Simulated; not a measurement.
# Sr₂MnGe₂S₆O: what the fields show

```cif
data_structure
_symmetry_space_group_name_H-M 'P 1'
_symmetry_Int_Tables_number 1
_cell_length_a 9.5206
_cell_length_b 9.5206
_cell_length_c 6.2002
_cell_angle_alpha 90.000
_cell_angle_beta 90.000
_cell_angle_gamma 90.000
_cell_volume 562.00
loop_
_atom_site_label
_atom_site_type_symbol
_atom_site_fract_x
_atom_site_fract_y
_atom_site_fract_z
_atom_site_occupancy
Sr1 Sr 0.15729 0.65729 0.50260 1
Sr2 Sr 0.65729 0.84271 0.49740 1
Sr3 Sr 0.84271 0.34271 0.50260 1
Sr4 Sr 0.34271 0.15729 0.49740 1
Mn1 Mn 0.00000 0.00000 0.00000 1
Mn2 Mn 0.50000 0.50000 0.00000 1
Ge1 Ge 0.62664 0.12664 0.91852 1
Ge2 Ge 0.12664 0.37336 0.08148 1
Ge3 Ge 0.37336 0.87336 0.91852 1
Ge4 Ge 0.87336 0.62664 0.08148 1
S1 S 0.63427 0.13427 0.26822 1
S2 S 0.13427 0.36573 0.73178 1
S3 S 0.36573 0.86573 0.26822 1
S4 S 0.86573 0.63427 0.73178 1
S5 S 0.06294 0.17661 0.25149 1
S6 S 0.17661 0.93706 0.74851 1
S7 S 0.93706 0.82339 0.25149 1
S8 S 0.82339 0.06294 0.74851 1
S9 S 0.56294 0.32339 0.74851 1
S10 S 0.67661 0.56294 0.25149 1
S11 S 0.43706 0.67661 0.74851 1
S12 S 0.32339 0.43706 0.25149 1
O1 O 0.00000 0.50000 0.20419 1
O2 O 0.50000 0.00000 0.79581 1
```

Space group P-42₁m (the run itself found P-4); not relaxed (largest force 0.5 eV/Å); Hubbard U of 3.9 eV on Mn d only; spin-polarised.

Method: DFT, PBE+U, plane-wave PAW, default files, scalar-relativistic.

The density is the valence pseudo-density of a PAW calculation; it isn't the true density close to the nuclei.

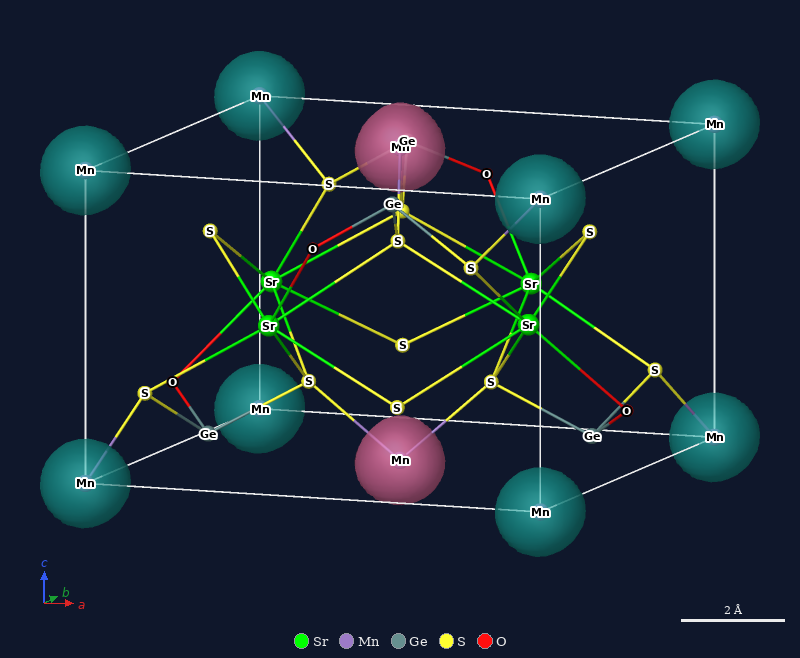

Figure 1. Isosurfaces of the magnetisation density (up minus down) at +0.3 (teal) and −0.3 e/Å³ (pink), seen slightly off an axis. Sticks mark near contacts.

Where is the spin, and how is it ordered?

The largest spin moments sit on Mn: +4.2 μB and −4.2 μB in one cell of 24 atoms: antiferromagnetic in this solution, which needn't be the ground state, with nearest magnetic neighbours parallel and the sign changing further off. The cell of the calculation (24 atoms) carries 0.0 μB of net spin moment.

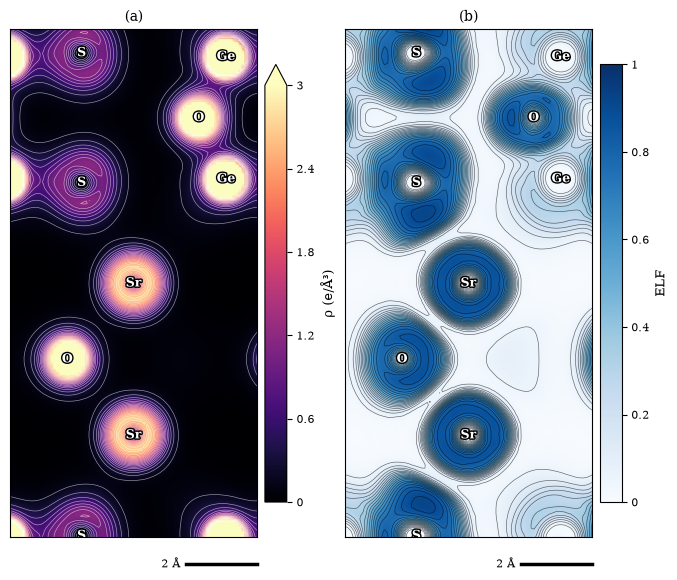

Figure 2. (a) valence charge density (pseudo); (b) ELF on the (11̄0) plane of the cell of the magnetic structure.

What do the fields say about this system?

- The plane passes through Sr, Ge, S and O nuclei.
- Ge–O (1.87 Å): the density is about 0.83 e/Å³ at the midpoint; the ELF peaks at about 0.80 in the valence shell of O, 0.6 Å from its nucleus, and is about 0.45 at the midpoint.
- Sr–O (2.81 Å): the density is about 0.13 e/Å³ at the midpoint; the ELF is about 0.05 at the midpoint (a largely ionic contact).
- Between the atoms the lowest density in this plane is 0.004 e/Å³.
- The features right at Sr lie inside the PAW spheres, where the map follows smoothed inner orbitals and isn't to be read closely.

Does the calculation make it a metal, or give it a gap?

It is gapped, with a Kohn–Sham gap of 2.3 eV on the k-point mesh, an upper bound to the gap of this method.

Time and hardware: the run behind this (24 atoms in its input) took 2.6 min (wall time) on 2 threads of Arm Neoverse V1, with a peak memory of 1.9 GiB. Command: `dft run input.yaml --threads 2 --pin off --max-ram 5120MiB --backend cpu --events-out ev --progress --plain --runs-dir out`. The host was shared with other jobs. The program was a development build.
